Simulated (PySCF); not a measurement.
# singlet [C3HF4]+ at 6 levels

Wanted: a comparison of 6 runs (HF/STO-3G, HF/3-21G, B3LYP/6-31G*, B2PLYP/def2-SVP, wB97M-V/def2-SVP, SCS-MP2/def2-SVP) of singlet [C3HF4]+. The job is set up through a Python script.

Program for the calculation: PySCF 2.14.0.

1 further run of the same task is left out (set aside as unsound or not needed).

## (1) The system as given

[C3HF4]+ has 8 atoms, charge +1, and is taken as a singlet. SMILES of the parent species: `F/[C]=C(\F)C(F)F`. Geometry: relaxed at PBE0-D4/def2-TZVP. This is one conformer, not always the lowest. That shape belongs to the parent species and isn't relaxed for this state.

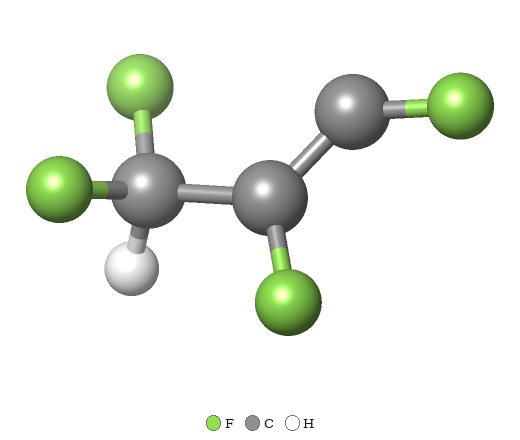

Viewed from a chosen angle; fluorine green, carbon grey, hydrogen white.

## (2) A single-point energy at HF/STO-3G (run 1)

Contents of calc.py:

```python
from pyscf import gto, scf

mol = gto.Mole()
mol.atom = '''
F      4.160232    -2.604987     1.731367
C      2.646183    -0.840550     0.999098
C      0.315962    -0.947887     0.145698
F     -0.938060    -3.134489    -0.102801
C     -1.177866     1.304478    -0.658759
F     -3.191181     1.617606     0.893651
F      0.263050     3.398483    -0.526289
H     -1.903899     1.099254    -2.587413
'''
mol.charge = 1
mol.basis = 'sto-3g'
mol.verbose = 3
mol.unit = 'bohr'
mol.spin = 0
mol.max_memory = 1860
mol.build()

hf = scf.RHF(mol)
hf.conv_tol = 1e-10
hf.kernel()
if not hf.converged:
    hf = hf.newton().run(hf.mo_coeff, hf.mo_occ)

e_tot = hf.e_tot
print('E(%s) = %.9f' % ('HF', e_tot))
```

Started as:

```
$ OMP_NUM_THREADS=1 python calc.py
```

What it wrote:

```text
converged SCF energy = -504.494035093441
E(HF) = -504.494035093
```

It took 0.79 s on 1 thread of Intel Xeon Platinum 8488C (Sapphire Rapids), shared host; peak memory 0.1 GiB.

## (3) The energy at HF/3-21G (run 2)

Contents of calc.py:

```python
from pyscf import gto, scf

mol = gto.M(
    atom='''
F      4.160232    -2.604987     1.731367
C      2.646183    -0.840550     0.999098
C      0.315962    -0.947887     0.145698
F     -0.938060    -3.134489    -0.102801
C     -1.177866     1.304478    -0.658759
F     -3.191181     1.617606     0.893651
F      0.263050     3.398483    -0.526289
H     -1.903899     1.099254    -2.587413
''',
    charge=1,
    spin=0,
    basis='3-21g',
    unit='bohr',
    verbose=4,
    max_memory=1860,
)

mf = scf.RHF(mol)
mf.conv_tol = 1e-10
mf.kernel()
if not mf.converged:
    mf = mf.newton().run(mf.mo_coeff, mf.mo_occ)

e_final = mf.e_tot
print('Final energy', e_final)
```

Started as:

```
$ OMP_NUM_THREADS=1 python calc.py
```

What it wrote:

```text
PySCF version 2.14.0

[... 76 lines left out ...]
converged SCF energy = -508.598370945439
Final energy -508.59837094543894
```

Wall time 1 s (1 thread of Intel Xeon Platinum 8488C (Sapphire Rapids), shared host); peak memory 0.12 GiB.

Runs 3 to 5 aren't shown in full; the table further down has their settings and results.

## (4) A single-point energy at SCS-MP2/def2-SVP (run 6)

Contents of run.py:

```python
from pyscf import gto, mp

system = gto.M(
    atom='''
F        2.201500      -1.378500       0.916200
C        1.400300      -0.444800       0.528700
C        0.167200      -0.501600       0.077100
F       -0.496400      -1.658700      -0.054400
C       -0.623300       0.690300      -0.348600
F       -1.688700       0.856000       0.472900
F        0.139200       1.798400      -0.278500
H       -1.007500       0.581700      -1.369200
''',
    max_memory=1860,
    basis='def2-svp',
    charge=1,
    spin=0,
    verbose=4,
)

mf = system.RHF()
mf.conv_tol = 1e-10
mf.kernel()
if not mf.converged:
    mf = mf.newton().run(mf.mo_coeff, mf.mo_occ)

pt = mp.MP2(mf, frozen=7).run()
e_final = mf.e_tot + 1.2 * pt.e_corr_os + pt.e_corr_ss / 3
print('E(%s) = %.9f' % ('SCS-MP2', e_final))
```

Started as:

```
$ OMP_NUM_THREADS=1 python run.py
```

What it wrote:

```text
PySCF version 2.14.0

[... 78 lines left out ...]
converged SCF energy = -510.97198137203
[... 1 line left out ...]
******** <class 'pyscf.mp.mp2.RMP2'> ********
nocc = 20, nmo = 96
frozen orbitals 7
E(RMP2) = -512.073543609338  E_corr = -1.10156223730848
E(SCS-RMP2) = -512.036079584553  E_corr = -1.06409821252357
E_corr(same-spin) = -0.29743439105377
E_corr(oppo-spin) = -0.804127846254705
E(SCS-MP2) = -512.036079585
```

It took 3.6 s on 1 thread of Intel Xeon Platinum 8488C (Sapphire Rapids), shared host; peak memory 0.3 GiB.

## (5) Overview of the runs

```
run                               level  integration grid  frozen core orbitals  energy (Eh)  HOMO energy (eV)  LUMO energy (eV)  HOMO–LUMO gap (eV)  wall time
  1                           HF/STO-3G                 –                     –  -504.494035            -17.31             -7.06               10.25     0.79 s
  2                            HF/3-21G                 –                     –  -508.598371            -20.01             -9.80               10.21        1 s
  3  B3LYP/6-31G* (spherical functions)                 5                     –  -513.719386            -15.45            -13.89                1.56       37 s
  4                     B2PLYP/def2-SVP                 5                     7  -512.924573            -17.69            -12.46                5.23       36 s
  5                    wB97M-V/def2-SVP                 5                     –  -513.203370            -18.37            -11.52                6.85    3.6 min
  6                    SCS-MP2/def2-SVP                 –                     7  -512.036080            -20.05             -9.65               10.40      3.6 s
```

## (6) Outcome

| quantity | value |
| --- | --- |
| run 6: total energy | -512.03608 Eh |
| run 6: HOMO energy (Hartree–Fock orbitals) | -20.05 eV |
| run 6: LUMO energy (Hartree–Fock orbitals) | -9.65 eV |
| run 6: HOMO–LUMO gap (Hartree–Fock orbitals) | 10.40 eV |
| run 6: correlation energy (7 core orbitals frozen) | -1064.1 mEh |

What this shows: Over runs 1, 2, 3, 4, 5 the HOMO–LUMO gap runs from 1.56 eV (B3LYP/6-31G*) to 10.25 eV (HF/STO-3G). The two ends differ in method and basis. Totals of different functionals can't be ranked against each other. In run 1 the basis is minimal, so the values are rough. All runs together took 4.9 min, the longest 3.6 min.
